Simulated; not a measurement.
## Single-point calculation, with input and output: Ga2AsP

System: Ga2AsP (I-42d, 8 atoms in the cell).
Method: DFT, r2SCAN, plane waves, PAW.

The structure was built on a prototype by a generator; it need not be a known phase. The run did not end well. The geometry comes from this level: r2SCAN. Figures and captions count atoms from 1; the log counts them from 0 in places.

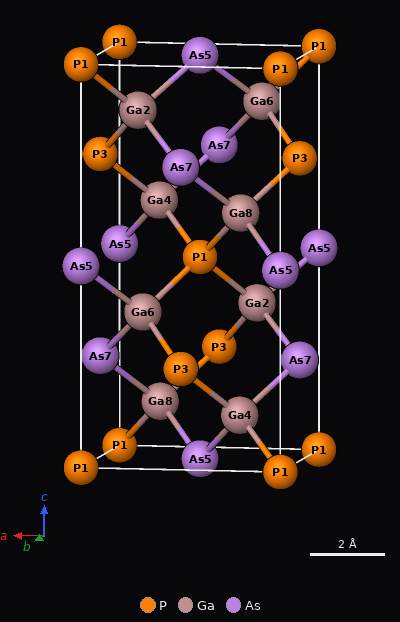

Fig. 1: The input geometry (ball-and-stick view of the cell 2 times as large as that of the calculation, set on its symmetry axes, seen at an oblique angle; atoms are numbered from 1 in the order of the input). An atom can appear more than once, as a periodic image. Near neighbours in the periodic cell (some may lie outside the picture): P has 4 Ga at 2.37 Å; Ga has 2 As at 2.45 Å and 2 P at 2.37 Å; As has 4 Ga at 2.45 Å.

**What the run reported**

- outcome: stopped at the time limit
- space group (tolerance 0.01 Å): I-42d (122)
- hardware: 4 threads of Arm Neoverse V2, 24 GiB of memory available, shared host
- wall time: 4.6 min (CPU time 18 min)
- peak memory: 5.7 GiB

**What went wrong**

The run was cut off by its time limit, so the output is incomplete. The program warns: the k-point mesh is coarse for the field response.

**The input**
```yaml
crystal:
  lattice:
    - [-2.7789891759, 2.7789891759, 5.5530253686]
    - [2.7789891759, -2.7789891759, 5.5530253686]
    - [2.7789891759, 2.7789891759, -5.5530253686]
  atoms:
    - { symbol: P, position: [0.0, 0.0, 0.0] }
    - { symbol: Ga, position: [0.625, 0.6371138923, 0.5121138923] }
    - { symbol: P, position: [0.25, 0.75, 0.5] }
    - { symbol: Ga, position: [0.8871138923, 0.375, 0.0121138923] }
    - { symbol: As, position: [0.5, 0.5, 0.0] }
    - { symbol: Ga, position: [0.125, 0.1128861077, 0.4878861077] }
    - { symbol: As, position: [0.75, 0.25, 0.5] }
    - { symbol: Ga, position: [0.3628861077, 0.875, -0.0121138923] }
kpoints:
  mp_grid: { grid: [6, 6, 6] }
hamiltonian:
  xc: r2scan
scf:
  occupations: { method: fixed }
dielectric: {}
```

Run as:
```bash
dft run input.yaml --threads 4 --pin off --max-ram 6451MiB --backend cpu --events-out ev --progress --plain --runs-dir out
```

**The program's output**
```
Engine: dft, aarch64-unknown-linux-gnu
Pseudopotentials: kind: paw
Pseudopotential: P, paw, valence charge 5, recommended cutoff 500 eV (meta_gga), P.paw
Pseudopotential: Ga, paw, valence charge 13, recommended cutoff 500 eV (meta_gga), Ga.paw
Pseudopotential: As, paw, valence charge 15, recommended cutoff 500 eV (meta_gga), As.paw
Functional definition: r2SCAN
  parameter k0 = 0.174
  parameter k1 = 0.065
  parameter a1 = 4.9479
  exchange = r2scan_x(k0 = k0, k1 = k1, a1 = a1)
  correlation = r2scan_c
Crystal: 8 atoms, lattice volume = 171.539 Å³
Basis set: ecut = 500 eV, 4341 PW (Γ), exchange–correlation on 240×240×240 points (64 copies of the dense FFT grid, shifted against one another)
Bands: 56, of which v1, the nominal top of the filled ones, is band 46 counted from 1 (45 counted from 0)
Symmetry: 8 space group operations
k-points: 112 of 216 (irreducible under 1 space group operation, time reversal used)
Non-local potential: P, projectors of the file, l = 0: 2, l = 1: 2, l = 2: 2
Non-local potential: Ga, projectors of the file, l = 0: 2, l = 1: 2, l = 2: 3, l = 3: 1
Non-local potential: As, projectors of the file, l = 0: 2, l = 1: 2, l = 2: 3, l = 3: 1
PAW form: soft (Blöchl's): semilocal exchange-correlation on the pseudo side does not see the compensation charge
PAW frozen core: P, regenerated for the run's functional (the file was generated under x = pbe(κ = 0.804, μ = 0.2195149727645171), c = pbe(β = 0.06672455060314922))
PAW frozen core: Ga, regenerated for the run's functional (the file was generated under x = pbe(κ = 0.804, μ = 0.2195149727645171), c = pbe(β = 0.06672455060314922))
PAW frozen core: As, regenerated for the run's functional (the file was generated under x = pbe(κ = 0.804, μ = 0.2195149727645171), c = pbe(β = 0.06672455060314922))
PAW one-centre angular grid: P, 302 points (default); XC on 160 Gauss nodes
PAW one-centre angular grid: Ga, 590 points (default); XC on 160 Gauss nodes
PAW one-centre angular grid: As, 590 points (default); XC on 160 Gauss nodes
Initial density: superposition of atomic densities (neutral atoms: chi_scale 0, normalization atom), corrected by the library's trained network
Initial wavefunctions: pseudopotential atomic-orbital guess
Functional: x = r2scan, c = r2scan; τ floored in thin density (d = 2e-4 eV/Å³)
SCF iter   1: F=—  HF=-26412.424288 eV  |F-HF|=—  |Δ(HF+E_count)|=         —  Δρ=8.41e-3  dr2=6.97e-2  dr2_τ=2.27e-2  ethr=1.77e-3  ⟨swp⟩=5.0  Hψ=20563  notcnv=0  defer=797
preconditioner: auto → Resta (q_TF=auto, 2.459 Å⁻¹)  ε∞=3.6  [insulator: Δε(μ)=1.577 eV  Ē_g=15.057 eV  n_scr=36 (ndim 8)  ℏωp=24.1 eV  f_vac=0.042  ε∞_Penn≈3.6]
SCF iter   2: F=—  HF=-26412.455811 eV  |F-HF|=—  |Δ(HF+E_count)|=   3.15e-2  Δρ=1.96e-3  dr2=4.48e-3  dr2_τ=3.38e-4  ethr=7.57e-5  ⟨swp⟩=3.0  Hψ=12908  notcnv=0  defer=896
SCF iter   3: F=—  HF=-26412.454330 eV  |F-HF|=—  |Δ(HF+E_count)|=   1.48e-3  Δρ=1.82e-3  dr2=2.52e-3  dr2_τ=3.60e-5  ethr=4.87e-6  ⟨swp⟩=2.0  Hψ=10060  notcnv=0  defer=896
SCF iter   4: F=—  HF=-26412.454736 eV  |F-HF|=—  |Δ(HF+E_count)|=   4.06e-4  Δρ=3.09e-4  dr2=1.61e-4  dr2_τ=3.35e-6  ethr=2.74e-6  ⟨swp⟩=2.2  Hψ=8320  notcnv=0  defer=896
SCF iter   5: F=—  HF=-26412.454730 eV  |F-HF|=—  |Δ(HF+E_count)|=   5.94e-6  Δρ=8.70e-5  dr2=1.45e-5  dr2_τ=4.88e-7  ethr=1.75e-7  ⟨swp⟩=2.0  Hψ=10952  notcnv=0  defer=881
SCF iter   6: F=—  HF=-26412.454733 eV  |F-HF|=—  |Δ(HF+E_count)|=   3.08e-6  Δρ=3.89e-5  dr2=3.60e-6  dr2_τ=1.00e-7  ethr=1.58e-8  ⟨swp⟩=2.0  Hψ=10952  notcnv=0  defer=872
SCF iter   7: F=—  HF=-26412.454726 eV  |F-HF|=—  |Δ(HF+E_count)|=   6.77e-6  Δρ=6.07e-6  dr2=1.06e-7  dr2_τ=2.46e-9  ethr=3.91e-9  ⟨swp⟩=2.0  Hψ=7618  notcnv=0  defer=872
SCF iter   8: F=—  HF=-26412.454726 eV  |F-HF|=—  |Δ(HF+E_count)|=   5.04e-8  Δρ=1.71e-6  dr2=7.23e-9  dr2_τ=3.14e-10  ethr=1.15e-10  ⟨swp⟩=2.0  Hψ=9688  notcnv=0  defer=872
SCF iter   9: F=—  HF=-26412.454726 eV  |F-HF|=—  |Δ(HF+E_count)|=   1.01e-9  Δρ=5.46e-7  dr2=5.49e-10  dr2_τ=4.89e-12  ethr=7.86e-12  ⟨swp⟩=2.0  Hψ=7195  notcnv=0  defer=872
SCF iter  10: F=-26412.454726 eV  HF=-26412.454726 eV  |F-HF|=2.55e-11  |Δ(HF+E_count)|=  3.71e-10  Δρ=1.06e-7  dr2=2.77e-11  dr2_τ=3.72e-13  ethr=1.00e-12  ⟨swp⟩=12.0  Hψ=26775  notcnv=0
SCF 1 converged in 10 iterations: F = -26412.454726 eV  dr2 = 2.77e-11
  greatest PAW one-centre occupation: 0.999 electrons in one spin orbital (limit 2), on the As atom at site 6 (counted from 0), in its partial waves of l = 2
```

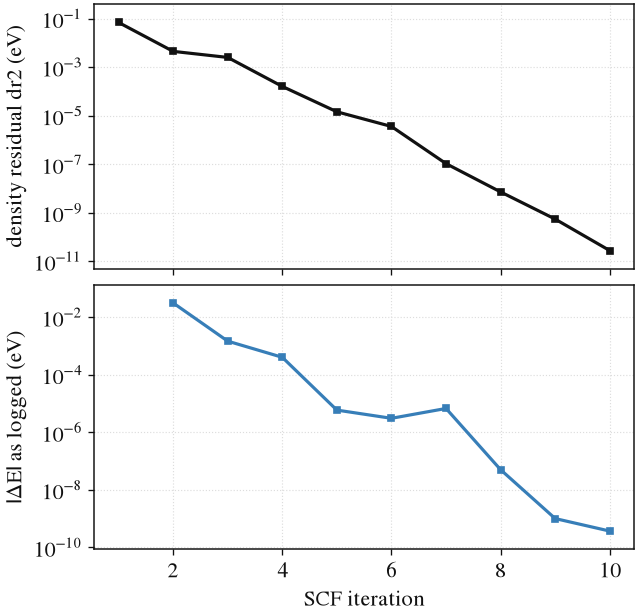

Fig. 2: Convergence of the self-consistent field: density residual dr2 and size of the energy change against the SCF iteration. The run ended after 10 iterations.

```
NSCF: frozen V_eff on 4 k-points
DFPT response loops at Γ: preconditioner auto → Resta (q_TF=auto, 2.459 Å⁻¹)  ε∞=6.0 (no band partly filled); β = 1.00, the filter's whole step (`scf.mixing.beta` (0.50) is not read by the response loops at its default; to damp them type it under 1.00, their step now; it binds the ground state too); Broyden in place of MSR1
WARN: field response: the 6×6×6 k-mesh looks too coarse for the field response at k = (0.0000, 0.0000, 0.0000), direct gap 1.645 eV: take ε∞, Z* and everything formed from them as unconverged in the mesh. The response there varies over an interband length of 3.18 Å as this mesh's differences read it, which a coarse mesh reads short; the mesh's real-space period, 33.3 Å, is under 14 times that, 44.5 Å: for the points inside a basis there was no room: the run's memory limit does not hold the making of the basis; else type a denser kpoints.mp_grid, and compare
```
